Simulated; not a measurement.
# Hybrid functionals on glassy 43SiO2-23Al2O3-34BaO (mol %) (109 atoms), part 3 of 4

Wanted: a ladder of functionals for glassy 43SiO2-23Al2O3-34BaO (mol %) (109 atoms) at one geometry.

Kohn-Sham DFT, PBE, PAW (set soft_2), plane waves.

The cell: 15 Si, 16 Al, 12 Ba and 66 O. The quench rate of 50 K/ps far exceeds what a furnace or splat quench reaches. The network of bonds at the start is that of the classical potential that made the cell. Sampling is at Γ alone, for a cell whose shortest periodic width is 12 Å. The levels lack spin–orbit coupling.

So far. Step 5 (Functional LDA): Forces differ from the reference by 161 meV/Å r.m.s., 12 % of their size; the pressure by -7.1 GPa and the gap by -0.19 eV. Step 6 (Functional PBE0): Forces differ from the reference by 171 meV/Å r.m.s., 13 % of their size; the pressure by -4.0 GPa and the gap by +2.2 eV. It took 8.5 min and 18 cycles; the reference's time can't be set against it, since the two runs asked for unlike analyses.

### 7. Functional PBEsol

PBEsol restores the gradient expansion of exchange for slowly varying densities and usually gives shorter bonds in solids than PBE.

This step: Kohn-Sham DFT, PBEsol, PAW (set soft_2), plane waves.

input.yaml

```yaml
crystal:
  lattice:
    - [11.62145, 0.0, 0.0]
    - [0.0, 11.62145, 0.0]
    - [0.0, 0.0, 11.62145]
  atoms:
    [... the 109 atom lines of step 2 ...]
kpoints:
  mp_grid: { grid: [1, 1, 1] }
hamiltonian:
  xc: pbesol
scf:
  occupations: { method: fermi_dirac, width: 0.025 }
output:
  forces: true
  stress: true
  populations: true
  dos:
    method: { smearing: { sigma: 0.08 } }
    de: 0.1
    projected: { site_lists: { Al: [Al], Ba: [Ba], O: [O], Si: [Si] } }
  eigenvalues: true
```

Started as:

```
$ dft run input.yaml --threads 4 --pin off --max-ram 8192MiB --backend cpu --events-out ev --progress --plain --runs-dir out
```

Numbers of over 12 decimals in the logs are rounded to 6 here.

The log of the run:

```text
[...]
Crystal: 109 atoms, lattice volume = 1569.571 Å³
Basis set: ecut = 420 eV, 30839 PW (Γ), exchange–correlation on 160×160×160 points (8 copies of the dense FFT grid, shifted against one another)
Bands: 421, of which v1, the nominal top of the filled ones, is band 312 counted from 1 (311 counted from 0)
Symmetry: 1 space group operations
[...]
k-points: 1
[...]
SCF iter   1: F=—  HF=-125223.660919 eV  |F-HF|=—  |Δ(HF+E_count)|=         —  Δρ=1.17e-2  dr2=1.76e0  ethr=1.77e-3  ⟨swp⟩=6.0  Hψ=1967  notcnv=0  defer=94
[...]
SCF iter   9: F=—  HF=-125223.181599 eV  |F-HF|=—  |Δ(HF+E_count)|=   1.14e-6  Δρ=3.78e-6  dr2=2.44e-7  ethr=3.22e-10  ⟨swp⟩=2.0  Hψ=677  notcnv=0  defer=103
SCF iter  10: F=-125223.181600 eV  HF=-125223.181600 eV  |F-HF|=3.57e-8  |Δ(HF+E_count)|=   2.19e-7  Δρ=1.72e-6  dr2=5.29e-8  ethr=1.60e-11  ⟨swp⟩=20.0  Hψ=3153  notcnv=0
SCF 1 converged in 10 iterations: F = -125223.181600 eV  dr2 = 5.29e-8
[...]
SCF converged after 10 iterations
Free energy (F): -125223.181600 eV
[...]
Internal energy: -125223.181600 eV  (E = F + TS)
E sigma→0 (E₀):  -125223.181600 eV
Fermi energy:    7.152511 eV
[...]
Σ components = -125223.181600   (vs F -125223.181600, Δ=0.00e0)
--- Forces (eV/Å), atoms counted from 1 ---
  atom   1  Si    -0.21250185     1.55581834    -2.48905968
  atom   2  Si     0.12238725     3.06309671     1.26008212
  atom   3  Si     2.46660969    -1.03292450    -3.02952899
  atom   4  Si    -1.30032871     0.55251449     0.02467234
[...]
atom 109  O      2.87486075     0.28714399    -0.85556774
  max |Σ_I F_I| component: 7.97e-5 eV/Å
--- Stress (GPa, compression-positive) ---
        1.899731       1.461324       0.214926
        1.461320       4.443261      -0.743587
        0.214923      -0.743584       2.039967
  P = ⅓ Tr σ = 2.7943 GPa (27.943 kbar)
--- Band table (eV) ---
[...]
--- Löwdin populations: 109 sites ---
  site symbol       q [e]
     0     Si      2.3070
     1     Si      2.3329
     2     Si      2.3296
[...]
108      O      6.7915
  spilling = 0.013156 (of n_electrons = 624.000000)
```

Run time: 28 s. Hardware: 4 threads of Arm Neoverse V2, shared host; peak memory 2.1 GiB.

Forces differ from the reference by 49 meV/Å r.m.s., 3.6 % of their size; the pressure by -3.2 GPa and the gap by -0.092 eV.

### 8. Functional B3LYP

B3LYP mixes in a fifth of exact exchange at all ranges, with LYP correlation.

This step: Kohn-Sham DFT, B3LYP, PAW (set soft_2), plane waves.

Edit input.yaml of step 7 so:

```diff
@@ -10,3 +10,3 @@
 hamiltonian:
-  xc: pbesol
+  xc: b3lyp
 scf:
```

The log of the run:

```text
[...]
Crystal: 109 atoms, lattice volume = 1569.571 Å³
Basis set: ecut = 420 eV, 30839 PW (Γ), exchange–correlation on 160×160×160 points (8 copies of the dense FFT grid, shifted against one another)
Bands: 421, of which v1, the nominal top of the filled ones, is band 312 counted from 1 (311 counted from 0)
Symmetry: 1 space group operations
[...]
k-points: 1
[...]
SCF iter   1: F=—  HF=-127511.597595 eV  |F-HF|=—  |Δ(HF+E_count)|=         —  Δρ=1.48e-2  dr2=2.38e0  ethr=1.77e-3  ⟨swp⟩=20.0  Hψ=3341  notcnv=8  reapply=1
[...]
SCF iter   4: F=—  HF=-127511.032681 eV  |F-HF|=—  |Δ(HF+E_count)|=   8.61e-4  Δρ=7.68e-4  dr2=4.87e-3  ethr=2.48e-6  ⟨swp⟩=17.0  Hψ=1074  notcnv=0  defer=11
SCF iter   5: F=-127511.033549 eV  HF=-127511.033724 eV  |F-HF|=1.74e-4  |Δ(HF+E_count)|=   1.04e-3  Δρ=2.42e-4  dr2=6.26e-4  ethr=7.80e-7  ⟨swp⟩=7.0  Hψ=960  notcnv=0  defer=10
SCF 1 stopped early in 5 iterations: F = -127511.033549 eV  dr2 = 6.26e-4
[...]
Frozen-core exchange: fock
SCF iter   1: F=—  HF=-127589.550202 eV  |F-HF|=—  |Δ(HF+E_count)|=         —  Δρ=5.31e-3  dr2=5.48e-1  ethr=1.00e-6  ⟨swp⟩=20.0  Hψ=2956  notcnv=18
[...]
SCF iter   6: F=—  HF=-127589.490860 eV  |F-HF|=—  |Δ(HF+E_count)|=   1.81e-3  Δρ=1.49e-4  dr2=3.13e-4  ethr=1.25e-8  ⟨swp⟩=6.0  Hψ=1568  notcnv=0  defer=22
SCF iter   7: F=-127589.490768 eV  HF=-127589.490771 eV  |F-HF|=3.63e-6  |Δ(HF+E_count)|=   8.86e-5  Δρ=2.37e-5  dr2=9.48e-6  ethr=1.25e-8  ⟨swp⟩=6.0  Hψ=1214  notcnv=0  defer=10
SCF 2 stopped early in 7 iterations: F = -127589.490768 eV  dr2 = 9.48e-6
[...]
hybrid outer 1: dexx = +1.552e-1 eV, tail = 1.68e-4 eV
Frozen-core exchange: fock
SCF iter   1: F=—  HF=-127589.488961 eV  |F-HF|=—  |Δ(HF+E_count)|=         —  Δρ=2.20e-5  dr2=5.32e-6  ethr=1.34e-7  ⟨swp⟩=20.0  Hψ=1529  notcnv=10
[...]
SCF iter   5: F=-127589.488965 eV  HF=-127589.488965 eV  |F-HF|=2.95e-9  |Δ(HF+E_count)|=   1.20e-8  Δρ=6.34e-7  dr2=7.46e-9  ethr=6.75e-12  ⟨swp⟩=6.0  Hψ=1015  notcnv=0  defer=16
SCF 3 converged in 5 iterations: F = -127589.488965 eV  dr2 = 7.46e-9
[...]
Free energy (F): -127589.488965 eV
Frozen-core exchange: fock
[...]
Internal energy: -127589.488965 eV  (E = F + TS)
E sigma→0 (E₀):  -127589.488965 eV
Fermi energy:    7.162542 eV
[...]
Σ components = -127589.488965   (vs F -127589.488965, Δ=0.00e0)
--- Forces (eV/Å), atoms counted from 1 ---
  atom   1  Si    -0.31573342     1.51341356    -2.45957445
  atom   2  Si     0.25408714     3.15114379     1.44291151
  atom   3  Si     2.39196382    -1.07001918    -3.00721847
  atom   4  Si    -1.15120845     0.76363896     0.01144311
[...]
atom 109  O      2.64085616     0.23219906    -0.86080724
  max |Σ_I F_I| component: 4.53e-4 eV/Å
--- Stress (GPa, compression-positive) ---
        3.091148       1.518451       0.461307
        1.518461       5.677667      -0.774517
        0.461307      -0.774522       3.292461
  P = ⅓ Tr σ = 4.0204 GPa (40.204 kbar)
--- Band table (eV) ---
[...]
--- Löwdin populations: 109 sites ---
  site symbol       q [e]
     0     Si      2.2079
     1     Si      2.2370
     2     Si      2.2341
[...]
108      O      6.8497
  spilling = 0.012226 (of n_electrons = 624.000000)
```

It took 7.6 min on 4 threads; peak memory 5.5 GiB.

Forces differ from the reference by 173 meV/Å r.m.s., 13 % of their size; the pressure by -1.9 GPa and the gap by +1.8 eV. It took 7.6 min and 17 cycles; the reference's time can't be set against it, since the two runs asked for unlike analyses.

### 9. All settings compared

Differences are against the plane-wave reference (Kohn-Sham DFT, PBE, PAW (set soft_2), plane waves), whose r.m.s. force component is 1.35 eV/Å. Times are for 4 threads of Arm Neoverse V2, shared host. The reference's time includes grids, which some other runs skip.

```
                       run  Δ force, r.m.s. (meV/Å)  share of r.m.s. force (%)  Δ pressure (GPa)  Δ gap (eV)  cycles     time  host memory (GiB)
                 reference                        -                          -                 -           -      10     33 s                2.2
          functional HSE06                      168                       12.4             -3.96        1.49      18    9 min                5.6
functional r2SCAN (500 eV)                      145                       10.7             -3.88       0.511      10     74 s                4.6
            functional LDA                      161                       11.9             -7.14      -0.185      10     30 s                2.0
           functional PBE0                      171                       12.7             -4.05        2.24      18  8.5 min                5.6
         functional PBEsol                     48.8                       3.62             -3.18     -0.0925      10     28 s                2.1
          functional B3LYP                      173                       12.8             -1.95        1.84      17  7.6 min                5.5
```

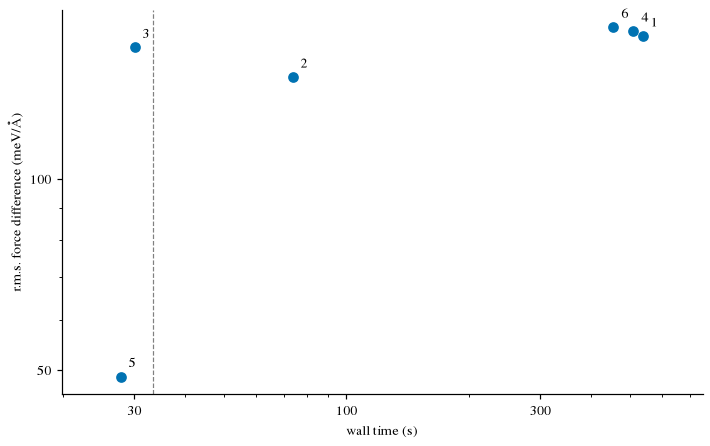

Force difference from the reference against wall time; the dashed line marks the reference's time. Points: 1 functional HSE06; 2 functional r2SCAN (500 eV); 3 functional LDA; 4 functional PBE0; 5 functional PBEsol; 6 functional B3LYP.

### 10. The reference in detail

The comparisons rest on this run, so its electronic structure is set out here.

Neighbours are counted within 2.23 Å (O-Al), 2.12 Å (O-Si), 3.29 Å (O-Ba).

Length of the force by element and coordination:

```
element  coordination  atoms  mean length of the force (eV/Å)  spread  least   most
     Al           all     16                             1.76   0.890  0.713   3.96
     Al             3      1                             1.08       0   1.08   1.08
     Al             4     13                             1.95   0.878  0.851   3.96
     Al             6      2                            0.841   0.128  0.713  0.969
     Ba           all     12                            0.918   0.245  0.480   1.19
     Ba             5      1                            0.970       0  0.970  0.970
     Ba             6      3                            0.928   0.211  0.644   1.15
     Ba             7      3                            0.757   0.242  0.480   1.07
     Ba             8      5                            0.998   0.244  0.524   1.19
      O           all     66                             2.07    1.23  0.313   6.10
      O             2      8                             2.23    1.47  0.313   4.67
      O             3     39                             2.05    1.28  0.317   6.10
      O             4     17                             2.13    1.01  0.542   3.71
      O             5      2                             1.25   0.307  0.940   1.55
     Si           all     15                             2.83    1.14   1.01   4.22
```

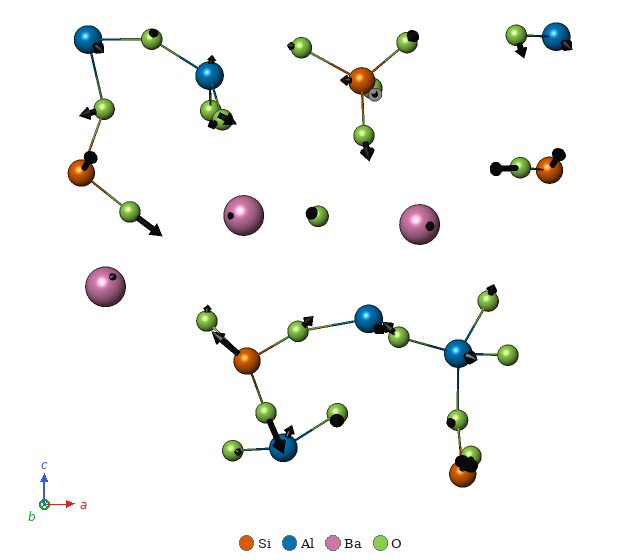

Forces as arrows; the longest in the cell is 6.10 eV/Å. Drawn is a slice 4 Å thick, seen along the normal of the ac plane.

Löwdin charges by element and coordination (they lack the spilled electrons, 0.073 e an atom on average):

```
element  coordination  atoms  mean charge (e)  spread   least    most
     Al           all     16             1.23  0.0525    1.15    1.34
     Al             3      1             1.28       0    1.28    1.28
     Al             4     13             1.23  0.0563    1.15    1.34
     Al             6      2             1.22   0.013    1.21    1.23
     Ba           all     12             1.90  0.0308    1.86    1.95
     Ba             5      1             1.90       0    1.90    1.90
     Ba             6      3             1.87   0.015    1.86    1.89
     Ba             7      3             1.89  0.0304    1.87    1.93
     Ba             8      5             1.92   0.025    1.88    1.95
      O           all     66           -0.905  0.0736   -1.09  -0.779
      O             2      8           -0.838  0.0611  -0.986  -0.779
      O             3     39           -0.894  0.0636   -1.03  -0.809
      O             4     17           -0.958  0.0672   -1.09  -0.825
      O             5      2           -0.929  0.0411  -0.970  -0.888
     Si           all     15             1.68  0.0569    1.53    1.77
```

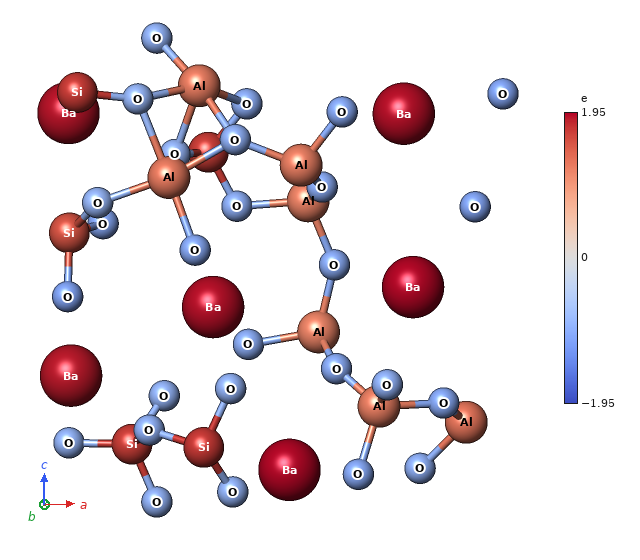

Atoms coloured by Löwdin charge. Drawn is a slice 4 Å thick, seen along the normal of the ac plane.

Density of states as counts of states in windows of 1 eV (from the Fermi level), total and the larger projections:

```
from (eV)  to (eV)  total   O p  Ba p
      -18      -17    4.6   0.0   0.1
      -17      -16    1.9   0.0   0.1
      -16      -15    0.0   0.0   0.0
      -15      -14    0.6   0.0   0.5
      -14      -13   36.5   1.0  34.6
      -13      -12   31.8   1.0  30.0
      -12      -11    6.5   2.4   2.9
      -11      -10    7.4   5.0   0.1
      -10       -9   11.2   8.0   0.1
       -9       -8   20.7  15.5   0.1
       -8       -7   28.8  22.2   0.2
       -7       -6   45.4  36.2   0.3
       -6       -5   61.9  52.6   0.4
       -5       -4   75.8  68.4   0.6
       -4       -3   72.3  67.3   0.4
       -3       -2   59.8  56.6   0.3
       -2       -1    9.4   8.8   0.1
       -1        1    0.0   0.0   0.0
        1        2    2.0   0.1   0.0
        2        3   19.9   1.3   0.1
        3        4   33.3   1.8   0.1
        4        5   48.8   2.6   0.1
```

The curve was stored every 0.10 eV, coarse against its broadening of 0.08 eV, so these counts are rough.

Between -26 and -18 eV lie 125 more states.

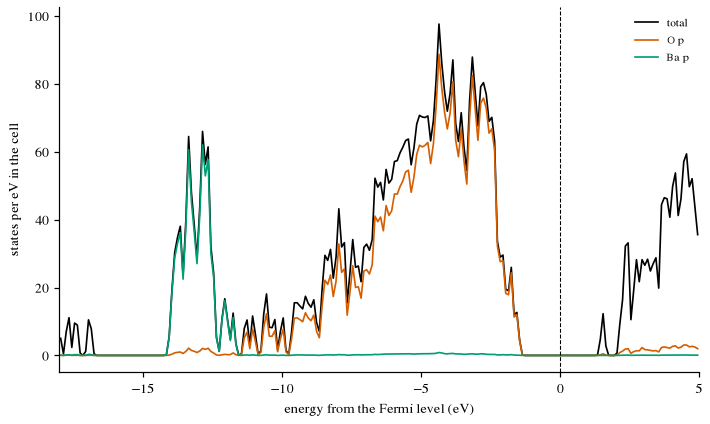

Total and projected density of states, with the broadening of the input.

The levels nearest the highest filled one (over half full), pooled over k-points and spins:

```
level less the highest filled one (eV)  occupation
                                -0.522           2
                                -0.451           2
                                -0.334           2
                                -0.217           2
                                -0.185           2
                                     0           2
                                  3.08           0
                                  3.74           0
                                  3.87           0
                                  3.94           0
                                  3.95           0
                                  4.02           0
```

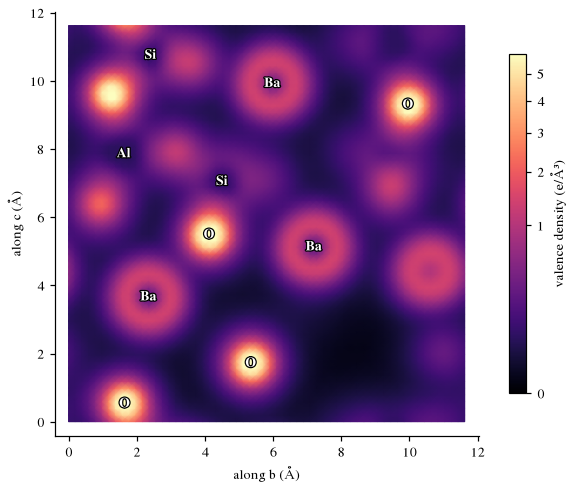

Valence density in the bc plane at fractional x = 0.037, with atoms of Si and Al and Ba and O within 0.2 Å of it. It is the smooth field of the valence electrons, not physical close to the nuclei. The map starts off the cell's origin, so that atoms lie inside it. The colour scale is stretched toward low values.

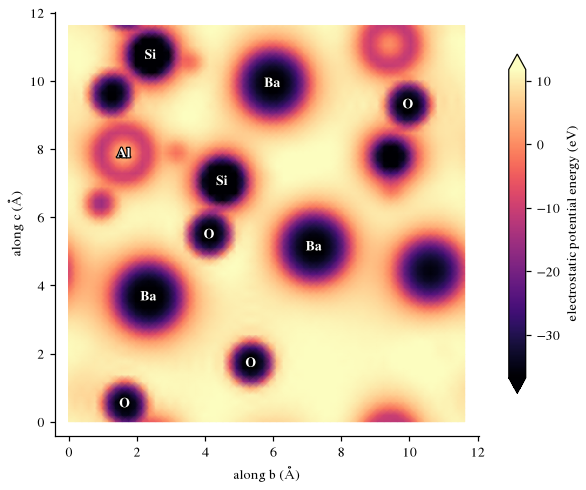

Electrostatic potential energy in the bc plane at fractional x = 0.037, with atoms of Si and Al and Ba and O within 0.2 Å of it. With pseudopotentials it is smooth inside the atoms' cores, unlike the true potential. The map starts off the cell's origin, so that atoms lie inside it.

Mean Löwdin charges: Al +1.23, Ba +1.90, O -0.90, Si +1.68 e (they miss 1.3 % of the electrons, so they add up to more than the cell's charge).

[end of part 3 of 4]

[Logs are printed without paths, hosts, clocks, repeated set-up lines and the standing remarks that a program may print on its own settings, such as how far it seeks lower states.]

[Hosts, paths, dates, database ids (printed as entryN), source tags and the programs' standing remarks are cut or masked in the printed files.]
